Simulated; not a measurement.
## Electronic structure of CH₅AlBF (SMILES FB[CH2][AlH2]) in real space

```xyz
9

C    -0.6086   -0.0305   -0.7321
Al    1.1977   -0.8214   -0.8226
B    -1.1849   -0.1711    0.6763
F    -1.0120    0.8123    1.5723
H    -1.1767   -0.6468   -1.4483
H    -0.5285    1.0058   -1.0870
H    -1.7496   -1.1564    1.0798
H     2.4067    0.0613   -1.3519
H     1.4059   -2.3423   -0.4132
```

Geometry: PBE0-D3(BJ)/pcseg-1.

Computed with isolated molecule in a Gaussian basis; Kohn-Sham density functional theory, functional PBE0.

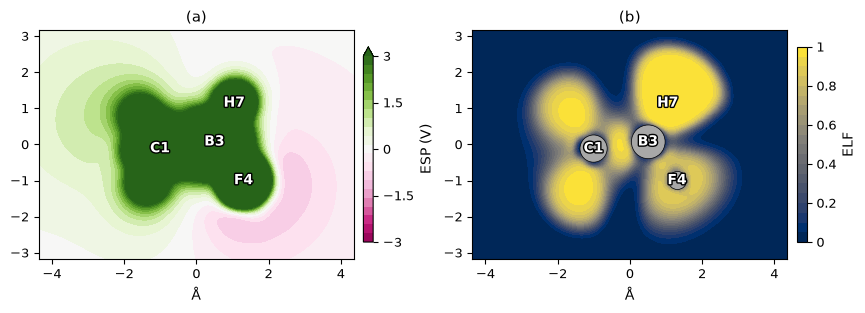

Figure 1. (a) molecular electrostatic potential; (b) electron localisation function on the plane of atoms F4, B3 and H7. Grey discs cover the atomic cores in the ELF map.

Q: What do the fields say about this system?

A: Atoms in the plane: C, B, F and H. B–F (1.34 Å): the ELF peaks at about 0.85 between the atoms: a shared but strongly polarised pair. C–B (1.53 Å): the ELF peaks at about 0.95 between the atoms: localised, covalent bonding. B–H (1.21 Å): the ELF climbs to about 1 towards the hydrogen, as it does in any bond to H: a covalent bond by its length. The ELF also peaks beside F4, away from the bonds: lone-pair regions. In this plane, outside the dense part of the molecule, the potential is most negative (−1.0 V) near F4.

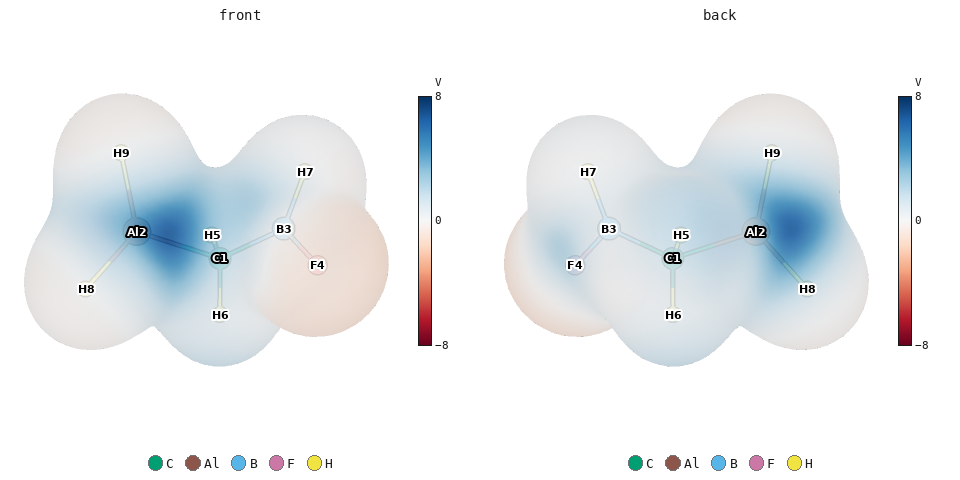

Figure 2. The molecular electrostatic potential painted on the density surface at 0.004 e/bohr³, seen from the front and from behind; red is negative and blue positive.

Q: Where is the surface potential most negative and most positive?

A: The most negative region (about −1.0 V, or −23 kcal/mol for a unit charge) lies over F4, the most positive (about +6.4 V, or +148 kcal/mol for a unit charge) over Al2.

Q: How polar is the molecule by this calculation?

A: Its dipole moment is 1.70 D.

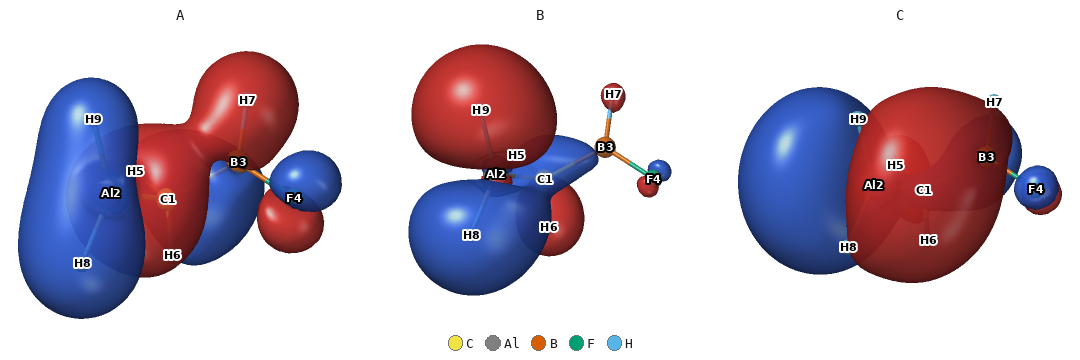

Figure 3. Three frontier orbitals at ±0.06 Å⁻³ᐟ² (red and blue are the two phases), in no order.

Q: Order the three orbitals by energy and name them.

A: B is the HOMO−1 (−8.63 eV). Its weight (Hirshfeld) is mainly on H9 (about 35 %), Al2 (about 35 %) and H8 (about 25 %). A is the HOMO (−8.32 eV). Its weight (Hirshfeld) is mainly on C1 (about 35 %), Al2 (about 20 %), B3 (about 15 %), H8 (about 10 %) and F4 (about 5 %). C is the LUMO (−1.72 eV). Its weight (Hirshfeld) is mainly on Al2 (about 70 %), B3 (about 10 %) and C1 (about 5 %).

Q: What is the HOMO–LUMO gap?

A: 6.60 eV between the orbital energies.

Time and hardware: the run behind this (9 atoms in its input) took 4.8 s of wall time on 2 threads of Arm Neoverse V2. Command: `dft run input.yaml --threads 2 --pin off --max-ram 4350MiB --events-out events.jsonl --progress --plain --runs-dir runs`. The host was shared with other jobs. The program was a development build.
